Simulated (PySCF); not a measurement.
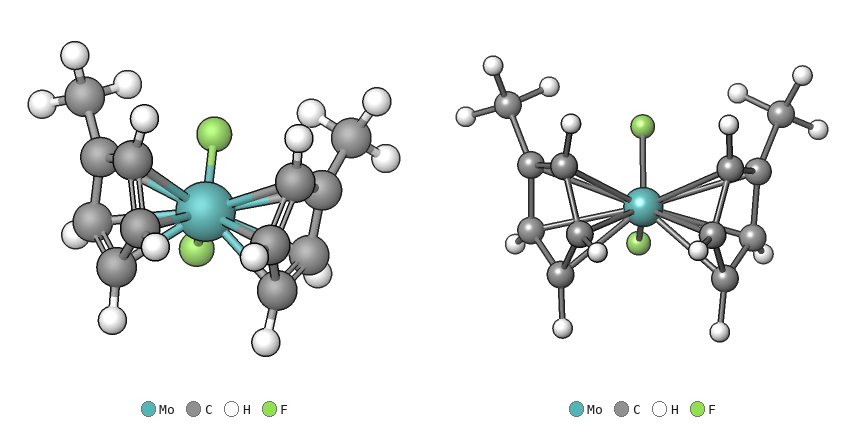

Two views of one molecule.

The species is neutral and a spin singlet. The computed structure is the end point of a PBE0-D3(BJ)/def2-SVP optimisation. No frequency run is at hand to confirm it as a minimum.

Identify the structure.

Formula C12H14F2Mo. SMILES: `C[c-]12->[Mo+2]3456789([F])([F])(<-[cH]([cH]->3[cH]->41)[cH]->52)<-[cH]1[cH]->6[cH]->7[c-]->8(C)[cH]->91`. Coordination, clear cases only: 2 C tetrahedral.

Run time: the PBE0-D3(BJ)/def2-SVP geometry optimisation behind this (29 atoms in its input) took 17 min of wall time on 2 threads of Intel Xeon 6975P-C, with a peak memory of 2.8 GiB. The host was shared with other jobs.
